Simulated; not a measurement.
**I(V) of Ta(110) / 5.25 Å vacuum / Ta(110)**

Aim: the current through Ta(110) / 5.25 Å vacuum / Ta(110) against voltage, with the density solved under bias.

Program: an electronic-structure code. Level of theory: plane-wave DFT, PBE, PAW files; density and current solved under bias between two reservoirs (Landauer), atoms on ideal sites. Results are calculated unless marked as measured.

### Step 1. Set-up

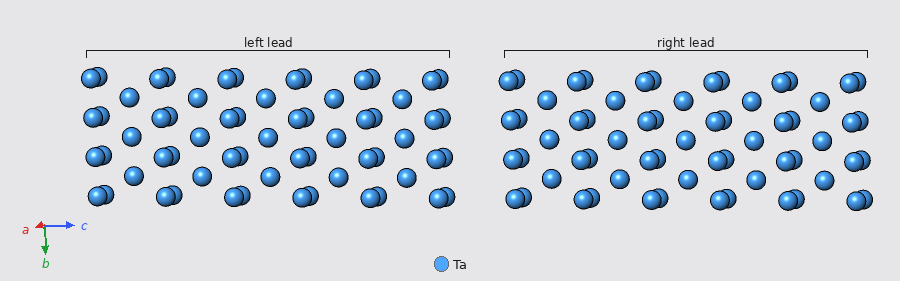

The starting structure, seen from the side, with the c axis across the page (tantalum blue). 1×3×1 cells are drawn. Some periodic images of atoms are drawn too.

The cell holds 22 atoms: 22 Ta. Its edges and angles: a = 2.860 Å, b = 2.860 Å, c = 65.955 Å, α = 90.0°, β = 90.0°, γ = 109.5°. It derives from Ta. Regions: left lead, 11 atoms (11 Ta); right lead, 11 atoms (11 Ta). Vacuum lies along c.

### Step 2. Under bias

The density is solved on a 7×7 mesh with one point along the slab's normal, since vacuum closes the cell; the transmission takes a finer 16×16 mesh, because tunnelling weighs small parts of the zone. The current is taken at 300 K, and the energy step of 0.036 eV resolves that Fermi function; the density is filled with the wider smearing of 0.1 eV, which the coarser mesh needs. The outer part of each lead acts as a reservoir.

Contents of input.yaml:

```yaml
crystal:
  lattice:
    - [1.65128, -2.3352625713, 0.0]
    - [1.65128, 2.3352625713, 0.0]
    - [0.0, 0.0, 65.9552514255]
  atoms:
    - { symbol: Ta, position: [0.0, 0.0, 0.1061325649] }
    - { symbol: Ta, position: [0.5, 0.5, 0.1415393372] }
    - { symbol: Ta, position: [0.0, 0.0, 0.1769461095] }
    - { symbol: Ta, position: [0.5, 0.5, 0.2123528819] }
    - { symbol: Ta, position: [0.0, 0.0, 0.2477596542] }
    - { symbol: Ta, position: [0.5, 0.5, 0.2831664265] }
    - { symbol: Ta, position: [0.0, 0.0, 0.3185731989] }
    - { symbol: Ta, position: [0.5, 0.5, 0.3539799712] }
    - { symbol: Ta, position: [0.0, 0.0, 0.3893867435] }
    - { symbol: Ta, position: [0.5, 0.5, 0.4247935158] }
    - { symbol: Ta, position: [0.0, 0.0, 0.4602002882] }
    - { symbol: Ta, position: [0.0, 0.0, 0.5397997118] }
    - { symbol: Ta, position: [0.5, 0.5, 0.5752064842] }
    - { symbol: Ta, position: [0.0, 0.0, 0.6106132565] }
    - { symbol: Ta, position: [0.5, 0.5, 0.6460200288] }
    - { symbol: Ta, position: [0.0, 0.0, 0.6814268011] }
    - { symbol: Ta, position: [0.5, 0.5, 0.7168335735] }
    - { symbol: Ta, position: [0.0, 0.0, 0.7522403458] }
    - { symbol: Ta, position: [0.5, 0.5, 0.7876471181] }
    - { symbol: Ta, position: [0.0, 0.0, 0.8230538905] }
    - { symbol: Ta, position: [0.5, 0.5, 0.8584606628] }
    - { symbol: Ta, position: [0.0, 0.0, 0.8938674351] }
kpoints:
  mp_grid: { grid: [7, 7, 1] }
hamiltonian:
  xc: pbe
scf:
  occupations: { method: fermi_dirac, width: 0.1 }
  max_iter: 80
output:
  current_voltage:
    leads: [[4, 6], [15, 17]]
    bias: [0.3, 0.6, 1.0, 1.5, 2.0]
    kmesh: [16, 16]
    de: 0.036
    electrode_ends: [10, 11]
  write_potential: true
  write_density: true
  volumetric_format: npy
  elf: true
```

The run is started by

```sh
> dft run input.yaml --threads 4 --pin off --max-ram 15360MiB --backend cpu --events-out ev --progress --plain --runs-dir out
```

Numbers of over 12 decimals in the logs are rounded to 6 here.

What it wrote:

```text
Engine: dft, aarch64-unknown-linux-gnu
Pseudopotentials: kind: paw
Pseudopotential: Ta, paw, valence charge 13, recommended cutoff 420 eV (normal), Ta.paw
Functional definition: PBE
  parameter kappa = 0.804
  parameter beta = 0.066725
  exchange = pbe_x(kappa = kappa, mu = beta*pi^2/3)
  correlation = pbe_c(beta = beta)
Crystal: 22 atoms, lattice volume = 508.670 Å³
Basis set: ecut = 420 eV, 9979 PW (Γ)
Bands: 172, of which v1, the nominal top of the filled ones, is band 143 counted from 1 (142 counted from 0)
Symmetry: 8 space group operations
Space group: Cmmm (ITA 65), of the structure as read, at distance tolerance 8.0e-5 Å
k-points: 16 of 49
Non-local potential: Ta, projectors of the file, l = 0: 3, l = 1: 2, l = 2: 2, l = 3: 1
PAW form: soft (Blöchl's): semilocal exchange-correlation on the pseudo side does not see the compensation charge
PAW one-centre angular grid: Ta, 590 points (default); XC on 64 Gauss nodes
Initial density: superposition of atomic densities (neutral atoms: chi_scale 0, normalization atom), corrected by the library's trained network
Initial wavefunctions: pseudopotential atomic-orbital guess
Functional: x = pbe(κ = 0.804, μ = 0.219515), c = pbe(β = 0.066725)
SCF iter   1: F=—  HF=-218506.405733 eV  |F-HF|=—  |Δ(HF+E_count)|=         —  Δρ=1.57e-2  dr2=1.42e2  ethr=1.77e-3  ⟨swp⟩=8.2  Hψ=12543  notcnv=0  defer=24
preconditioner: auto → LDOS  [metal: Δε(μ)=0.009 eV  Ē_g=4.057 eV  σ=0.100 eV  W_gap=0.02  n_scr=120 (ndim 8)  ℏωp=17.3 eV  f_vac=0.180  D(μ)=25.55/eV (n_scr^D=284)  β→1.0]
SCF iter   2: F=—  HF=-218505.644352 eV  |F-HF|=—  |Δ(HF+E_count)|=   7.61e-1  Δρ=2.39e-3  dr2=3.03e-1  ethr=1.77e-3  ⟨swp⟩=3.1  Hψ=3355  notcnv=0  defer=39
SCF iter   3: F=—  HF=-218505.640715 eV  |F-HF|=—  |Δ(HF+E_count)|=   3.64e-3  Δρ=7.01e-4  dr2=1.89e-2  ethr=1.06e-4  ⟨swp⟩=2.5  Hψ=3198  notcnv=0  defer=53
SCF iter   4: F=—  HF=-218505.640509 eV  |F-HF|=—  |Δ(HF+E_count)|=   2.05e-4  Δρ=2.15e-4  dr2=9.03e-4  ethr=6.62e-6  ⟨swp⟩=2.2  Hψ=3579  notcnv=0  defer=53
SCF iter   5: F=—  HF=-218505.640482 eV  |F-HF|=—  |Δ(HF+E_count)|=   2.70e-5  Δρ=6.99e-5  dr2=1.15e-4  ethr=3.16e-7  ⟨swp⟩=2.2  Hψ=4191  notcnv=0  defer=53
SCF iter   6: F=—  HF=-218505.640484 eV  |F-HF|=—  |Δ(HF+E_count)|=   1.81e-6  Δρ=2.32e-5  dr2=7.92e-6  ethr=4.03e-8  ⟨swp⟩=2.2  Hψ=4030  notcnv=0  defer=53
SCF iter   7: F=—  HF=-218505.639998 eV  |F-HF|=—  |Δ(HF+E_count)|=   4.86e-4  Δρ=5.06e-6  dr2=4.38e-7  ethr=2.77e-9  ⟨swp⟩=2.2  Hψ=3888  notcnv=0  defer=53
SCF iter   8: F=-218505.639998 eV  HF=-218505.639998 eV  |F-HF|=1.57e-8  |Δ(HF+E_count)|=   3.29e-8  Δρ=1.78e-6  dr2=4.25e-8  ethr=3.50e-11  ⟨swp⟩=15.2  Hψ=9979  notcnv=0
SCF 1 converged in 8 iterations: F = -218505.639998 eV  dr2 = 4.25e-8
  greatest PAW one-centre occupation: 0.999 electrons in one spin orbital (limit 2), on the Ta atom at site 14 (counted from 0), in its partial waves of l = 0
bias +0 V, iteration  1: dr2 2.89e-1 eV, mean Fermi level 13.5833 eV
bias +0 V, iteration  2: dr2 1.05e-3 eV, mean Fermi level 13.5838 eV
bias +0 V, iteration  3: dr2 3.12e-4 eV, mean Fermi level 13.5839 eV
bias +0 V, iteration  4: dr2 1.18e-5 eV, mean Fermi level 13.5841 eV
bias +0 V, iteration  5: dr2 9.03e-7 eV, mean Fermi level 13.5842 eV
bias +0 V, iteration  6: dr2 6.29e-8 eV, mean Fermi level 13.5842 eV
bias +0.3 V, iteration  1: dr2 2.64e2 eV, mean Fermi level 13.5979 eV
bias +0.3 V, iteration  2: dr2 2.29e1 eV, mean Fermi level 13.5856 eV
bias +0.3 V, iteration  3: dr2 3.83e-1 eV, mean Fermi level 13.5848 eV
bias +0.3 V, iteration  4: dr2 3.17e-3 eV, mean Fermi level 13.5844 eV
bias +0.3 V, iteration  5: dr2 5.79e-5 eV, mean Fermi level 13.5844 eV
bias +0.3 V, iteration  6: dr2 4.74e-6 eV, mean Fermi level 13.5844 eV
bias +0.3 V, iteration  7: dr2 6.79e-7 eV, mean Fermi level 13.5844 eV
bias +0.3 V, iteration  8: dr2 3.84e-8 eV, mean Fermi level 13.5844 eV
bias +0.6 V, iteration  1: dr2 4.49e-1 eV, mean Fermi level 13.5839 eV
bias +0.6 V, iteration  2: dr2 4.78e-2 eV, mean Fermi level 13.5831 eV
bias +0.6 V, iteration  3: dr2 1.45e-3 eV, mean Fermi level 13.5830 eV
bias +0.6 V, iteration  4: dr2 1.61e-4 eV, mean Fermi level 13.5830 eV
bias +0.6 V, iteration  5: dr2 3.95e-6 eV, mean Fermi level 13.5830 eV
bias +0.6 V, iteration  6: dr2 1.15e-6 eV, mean Fermi level 13.5830 eV
bias +0.6 V, iteration  7: dr2 1.33e-7 eV, mean Fermi level 13.5830 eV
bias +0.6 V, iteration  8: dr2 1.99e-8 eV, mean Fermi level 13.5830 eV
bias +1 V, iteration  1: dr2 2.69e0 eV, mean Fermi level 13.5821 eV
bias +1 V, iteration  2: dr2 2.56e-1 eV, mean Fermi level 13.5802 eV
bias +1 V, iteration  3: dr2 5.62e-2 eV, mean Fermi level 13.5815 eV
bias +1 V, iteration  4: dr2 1.97e-2 eV, mean Fermi level 13.5814 eV
bias +1 V, iteration  5: dr2 7.91e-4 eV, mean Fermi level 13.5814 eV
bias +1 V, iteration  6: dr2 6.57e-5 eV, mean Fermi level 13.5814 eV
bias +1 V, iteration  7: dr2 4.65e-5 eV, mean Fermi level 13.5813 eV
bias +1 V, iteration  8: dr2 2.72e-6 eV, mean Fermi level 13.5813 eV
bias +1 V, iteration  9: dr2 7.32e-7 eV, mean Fermi level 13.5813 eV
bias +1 V, iteration 10: dr2 1.73e-7 eV, mean Fermi level 13.5813 eV
bias +1 V, iteration 11: dr2 1.13e-8 eV, mean Fermi level 13.5813 eV
bias +1.5 V, iteration  1: dr2 3.55e-1 eV, mean Fermi level 13.5755 eV
bias +1.5 V, iteration  2: dr2 1.93e-1 eV, mean Fermi level 13.5766 eV
bias +1.5 V, iteration  3: dr2 6.70e-2 eV, mean Fermi level 13.5769 eV
bias +1.5 V, iteration  4: dr2 1.78e-2 eV, mean Fermi level 13.5773 eV
bias +1.5 V, iteration  5: dr2 6.43e-3 eV, mean Fermi level 13.5775 eV
bias +1.5 V, iteration  6: dr2 1.76e-3 eV, mean Fermi level 13.5771 eV
bias +1.5 V, iteration  7: dr2 7.10e-5 eV, mean Fermi level 13.5772 eV
[...]
bias +2 V, iteration  1: dr2 1.69e0 eV, mean Fermi level 13.5847 eV
bias +2 V, iteration  2: dr2 2.47e-1 eV, mean Fermi level 13.5842 eV
bias +2 V, iteration  3: dr2 2.93e-2 eV, mean Fermi level 13.5845 eV
bias +2 V, iteration  4: dr2 5.48e-3 eV, mean Fermi level 13.5845 eV
bias +2 V, iteration  5: dr2 1.52e-3 eV, mean Fermi level 13.5846 eV
bias +2 V, iteration  6: dr2 5.06e-4 eV, mean Fermi level 13.5846 eV
bias +2 V, iteration  7: dr2 6.05e-5 eV, mean Fermi level 13.5845 eV
bias +2 V, iteration  8: dr2 2.70e-5 eV, mean Fermi level 13.5845 eV
bias +2 V, iteration  9: dr2 1.44e-5 eV, mean Fermi level 13.5846 eV
bias +2 V, iteration 10: dr2 1.00e-6 eV, mean Fermi level 13.5846 eV
bias +2 V, iteration 11: dr2 2.09e-7 eV, mean Fermi level 13.5846 eV
bias +2 V, iteration 12: dr2 7.76e-8 eV, mean Fermi level 13.5846 eV
transmission: 310 of 3066 steps passed
transmission: 614 of 3066 steps passed
[...]
transmission: 3066 of 3066 steps passed
WARN: The output density's exchange-correlation potential varies sharply where the density is thin. Do not read a vacuum level from v_tot or v_xc, or from such a field of the output density. On a cell that repeats whose density bears no net charge and no dipole along the vacuum's axis use v_es (v_loc + v_h of the components); under efield.dipole_correction with no amplitude use v_es + v_field, which holds any externa [...]
SCF converged after 8 iterations
Free energy (F): -218505.639998 eV
Harris-Foulkes:  -218505.639998 eV  (|F-HF|=1.57e-8)
Internal energy: -218504.758895 eV  (E = F + TS)
E sigma→0 (E₀):  -218505.199447 eV
Entropy (-TS):   -0.881102 eV (-40.050 meV/atom)
Fermi energy:    13.576978 eV
--- Per-component energies (eV) ---
  E_band       = -3726.155075
  E_kinetic    = 8040.327347
  E_local      = -282461.583628  (includes V_loc(G=0)·N_el)
  E_nonlocal   = 327.413880
  E_hartree    = 138665.985814
  E_xc         = -4799.431401
  E_vxc        = -4480.163184  (∫ρ·V_xc dr)
  E_paw        = -184725.183579  (= ΣΔE_a)
  E_vpaw       = -2484.124208  (= ΣTr[D̂ρ^β])
  E_aug_tail   = 0.003336  (compensation charges beyond the density's cutoff)
  E_ewald      = 106447.709335
  E_smearing   = -0.881102  (= −TS)
  E_closure    = 0.000000  (closes the sum)
  Σ components = -218505.639998   (vs F -218505.639998, Δ=0.00e0)
--- Band table (eV; the first three rows and the last of 16) ---
  k-point 0: bands = [... 139 lower, 13.9525, 14.1074, 14.1084, 14.1285, 14.1285, 14.1660, 14.2529, 14.2578, ... 25 higher]
  k-point 1: bands = [... 139 lower, 13.6192, 13.6194, 13.7162, 13.7977, 13.8067, 13.8609, 13.8649, 13.8802, ... 25 higher]
  k-point 2: bands = [... 139 lower, 13.1577, 13.1815, 13.1952, 13.2154, 13.2334, 13.2482, 13.2664, 13.3101, ... 25 higher]
  k-point 15: bands = [... 139 lower, 14.3136, 14.8199, 14.8232, 14.8850, 15.0337, 15.0392, 15.1442, 15.5380, ... 25 higher]
--- Current–voltage curve ---
  leads      : [4, 6] from 7.00 to 30.35 and [15, 17] from 35.60 to 58.96 Å, reservoirs outside 21.86 and 44.09
  electrodes : end at 30.35 and 35.60 Å
  density    : 301 bands, filled at a thermal energy of 1.000e-1 eV; current at 300 K
  bias (V)   current (A)   every other point   every other energy   edges, levels   drop (V)   electrons moved   misfit (meV)   iterations
        +0      0.0000e0            0.0000e0             0.0000e0        0.0000e0     +0.000            0.00e0           54.5   6
      +0.3     4.8063e-6           4.8619e-6            4.8041e-6       5.7282e-8     +0.255           2.04e-3           56.9   8
      +0.6     6.7024e-6           7.5032e-6            6.7324e-6       1.2028e-7     +0.532           4.77e-3           63.1   8
        +1     6.0125e-6           5.8198e-6            6.0255e-6       5.7429e-8     +0.947           1.02e-2           68.3   11
      +1.5     5.3999e-6           4.2849e-6            5.4039e-6       7.7754e-8     +1.435           1.62e-2           76.1   13
        +2     6.3231e-6           6.3364e-6            6.3119e-6       9.5546e-8     +1.920           2.36e-2           77.6   12
  At 0 V the conductance is 2.1256e-5 S, 2.7562e14 S/m².
```

Run time: 43 min. Hardware: 4 threads of Arm Neoverse V1, shared host; peak memory 5.5 GiB.

This step gave:

* free energy: -218505.6400 eV
* energy at zero smearing: -218505.1994 eV
* Fermi energy: 13.58 eV
* conductance at 0 V: 2.76e14 S/m²
* conductance at 0 V per cell: 0.2743 G₀
* current at 0.3 V: 4.81e-6 A
* voltage drop at 0.3 V: 0.2545 V
* current at 0.6 V: 6.70e-6 A
* voltage drop at 0.6 V: 0.5322 V
* current at 1 V: 6.01e-6 A
* voltage drop at 1 V: 0.9471 V
* current at 1.5 V: 5.40e-6 A
* voltage drop at 1.5 V: 1.435 V
* current at 2 V: 6.32e-6 A
* voltage drop at 2 V: 1.920 V
* cell area: 7.712 Å²

Cell area 7.712 Å². Table of current through one cell, I by bias:

```tsv
bias (V)	current through one cell, I (μA)
0.000	0
0.300	4.81
0.600	6.70
1.000	6.01
1.500	5.40
2.000	6.32
```

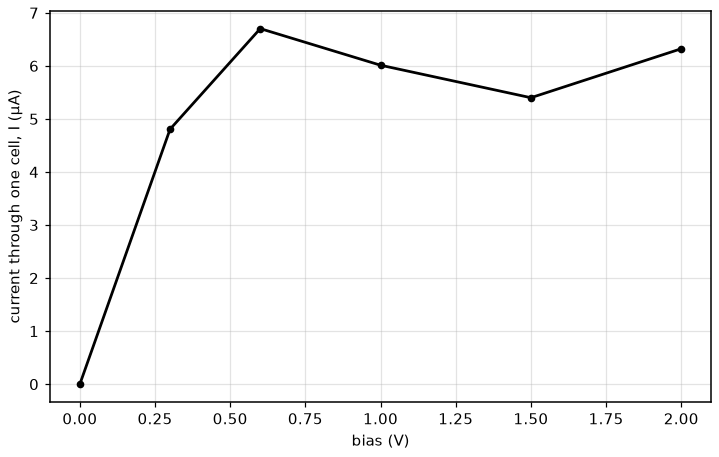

Current through one cell, I, plotted against bias.

Curves for up to five of the biases; the window between the two Fermi levels is ±V/2. Table of transmission per spin, zone mean by energy, zero at the mean Fermi level; read off at these points:

```tsv
energy (eV)	0 V	0.3 V	0.6 V	1.5 V	2 V
-1.250	-	-	-	-	0.0133
-1.000	-	-	-	0.0241	0.0177
-0.750	-	-	-	0.0820	0.0378
-0.684	-	-	-	0.112	0.0307
-0.500	-	-	0.174	0.0794	0.0510
-0.288	0.308	0.214	0.191	0.0386	0.0466
-0.250	0.305	0.211	0.188	0.0413	0.0334
-0.144	0.290	0.239	0.146	0.0405	0.0150
-0.108	0.298	0.225	0.139	0.0449	0.0157
0.000	0.272	0.208	0.125	0.0182	0.00524
0.144	0.209	0.180	0.153	0.0250	0.0117
0.180	0.223	0.175	0.145	0.0117	0.0118
0.250	0.195	0.161	0.127	0.0174	0.0204
0.500	-	-	0.0921	0.0385	0.0435
0.750	-	-	-	0.0664	0.0707
0.792	-	-	-	0.0799	0.0782
1.000	-	-	-	0.0617	0.0868
1.250	-	-	-	-	0.0705
```

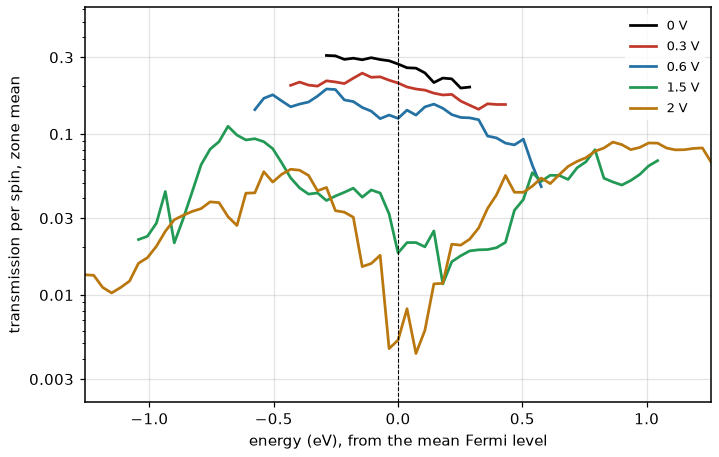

Transmission per spin, zone mean, plotted against energy.

Open channels of the leads at 0 V, zone mean against energy, zero at the Fermi level:

```tsv
energy (eV)	channels left	channels right
-0.288	2.02	2.02
-0.252	2.14	2.14
-0.216	2.04	2.04
-0.180	1.97	1.97
-0.144	2.00	2.00
-0.108	2.00	2.00
-0.072	1.92	1.92
-0.036	1.86	1.86
0.000	1.71	1.71
0.036	1.67	1.67
0.072	1.63	1.63
0.108	1.62	1.62
0.144	1.52	1.52
0.180	1.52	1.52
0.216	1.44	1.44
0.252	1.38	1.38
0.288	1.40	1.40
```

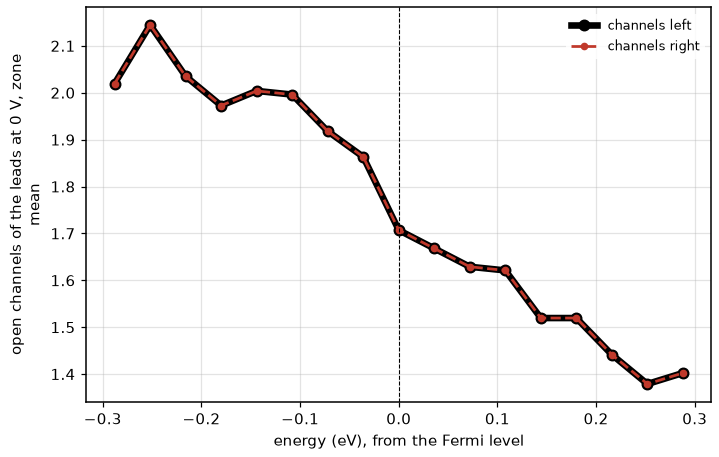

Open channels of the leads at 0 V, zone mean against energy.

The Hartree potential energy less that at 0 V, planar mean by z:

```tsv
z (Å)	0.3 V (eV)	0.6 V (eV)	1 V (eV)	1.5 V (eV)	2 V (eV)
0	-1.9e-4	-6.0e-4	-0.00222	-0.00594	0.00231
5	0.145	0.290	0.483	0.722	0.973
10	0.151	0.299	0.498	0.744	1.00
15	0.144	0.290	0.490	0.736	0.990
20	0.127	0.263	0.468	0.713	0.954
25	0.128	0.261	0.465	0.711	0.944
30	0.121	0.251	0.441	0.669	0.895
35	-0.104	-0.201	-0.363	-0.550	-0.802
40	-0.135	-0.275	-0.472	-0.703	-0.960
45	-0.134	-0.280	-0.486	-0.726	-0.968
50	-0.143	-0.294	-0.499	-0.751	-0.992
55	-0.150	-0.301	-0.503	-0.757	-0.999
60	-0.152	-0.306	-0.510	-0.769	-1.02
65	-0.0297	-0.0599	-0.101	-0.154	-0.196
```

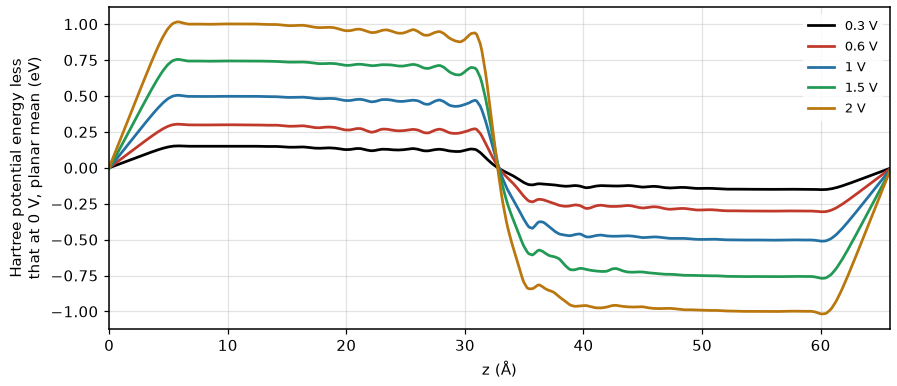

Hartree potential energy less that at 0 V, planar mean, plotted against z.

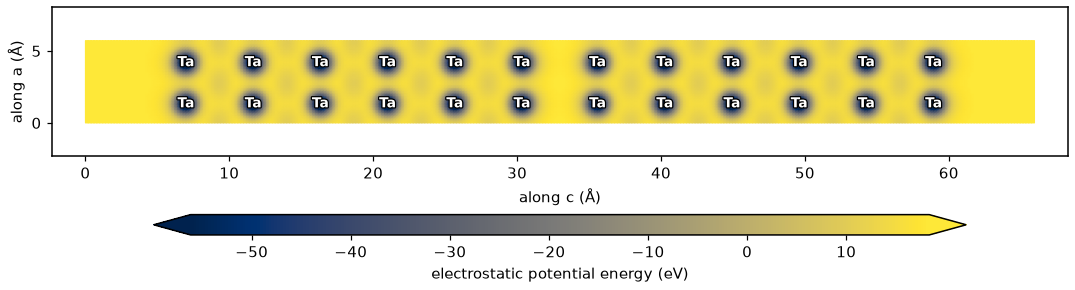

Electrostatic potential energy in the ca plane at fractional y = 0.000, with atoms of Ta within 0.2 Å of it. With pseudopotentials it is smooth inside the atoms' cores, unlike the true potential. The map starts off the cell's origin, so that atoms lie inside it.

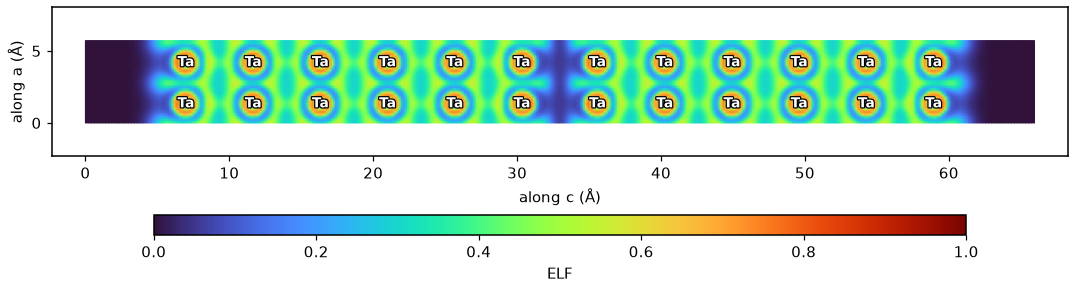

ELF in the ca plane at fractional y = 0.000, with atoms of Ta within 0.2 Å of it. It is the smooth field of the valence electrons, not physical close to the nuclei. The map starts off the cell's origin, so that atoms lie inside it.

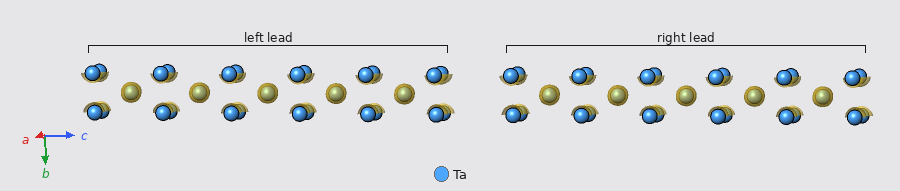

Surface of ELF = 0.69.

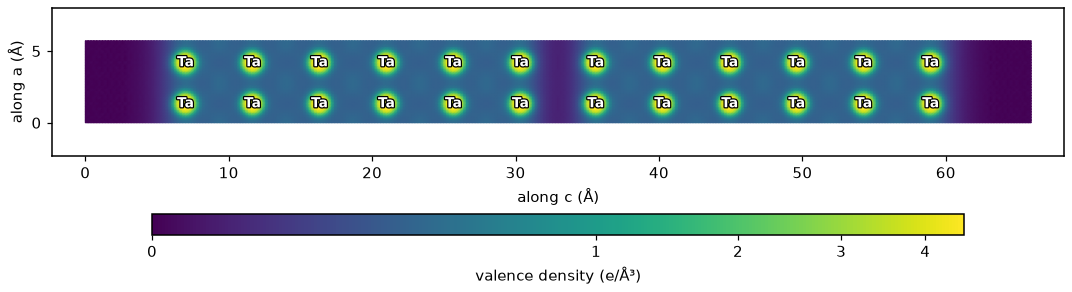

Valence density in the ca plane at fractional y = 0.000, with atoms of Ta within 0.2 Å of it. It is the smooth field of the valence electrons, not physical close to the nuclei. The map starts off the cell's origin, so that atoms lie inside it. The colour scale is stretched toward low values.

The biased cycles converged, and the potential of a lead differs from one period to the next by at most 78 meV, more than the few hundredths of an eV wanted.

By hand: at 2 V the transmission averages 0.0406 per spin between −V/2 and V/2, so I ≈ G0 T V = 7.748×10⁻⁵ S × 0.0406 × 2 V = 6.3e-6 A, against 6.3e-6 A from the program's sum.

[end of part 1 of 2]

[Logs are printed without paths, hosts, clocks, repeated set-up lines and the standing remarks that a program may print on its own settings, such as how far it seeks lower states.]

[Hosts, paths, dates, database ids (printed as entryN), source tags and the programs' standing remarks are cut or masked in the printed files.]
